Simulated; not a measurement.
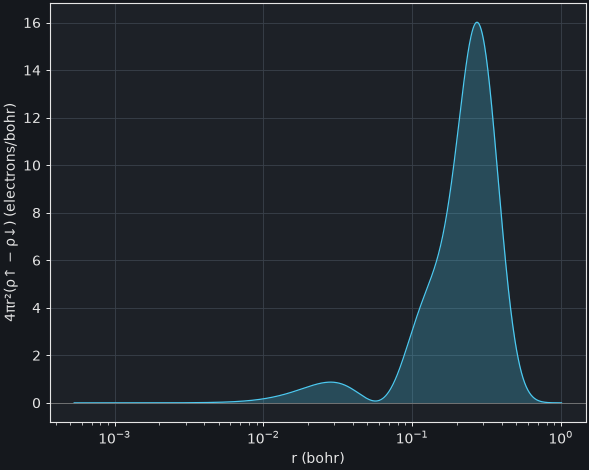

The plutonium ion Pu⁴⁶⁺; electrons: [Ar] 3d10 4s2 4p5 4d10 4f3 (high spin). Method: scalar-relativistic Kohn-Sham, r2SCAN, spin-polarised, spherical densities, finite nucleus; computed with the in-house radial solver.

```
Z 94
configuration [Ar] 3d10 4s2 4p3 4p2 4d10 4f3
relativity scalar-relativistic
functional r2scan,r2scan
spin polarised
nucleus finite rms 5.8948 fm
c 137.035999084
```

The plot shows the radial spin density.

Read the plot.

The curve integrates to 4 unpaired electrons, held by 4p (+1) and 4f (+3). Its largest value, 16.0 electrons/bohr, lies near r = 0.27 bohr. Regions of the opposite sign are negligible.

Time and hardware: the run behind this took 0.23 s of wall time on one thread (processor not recorded).
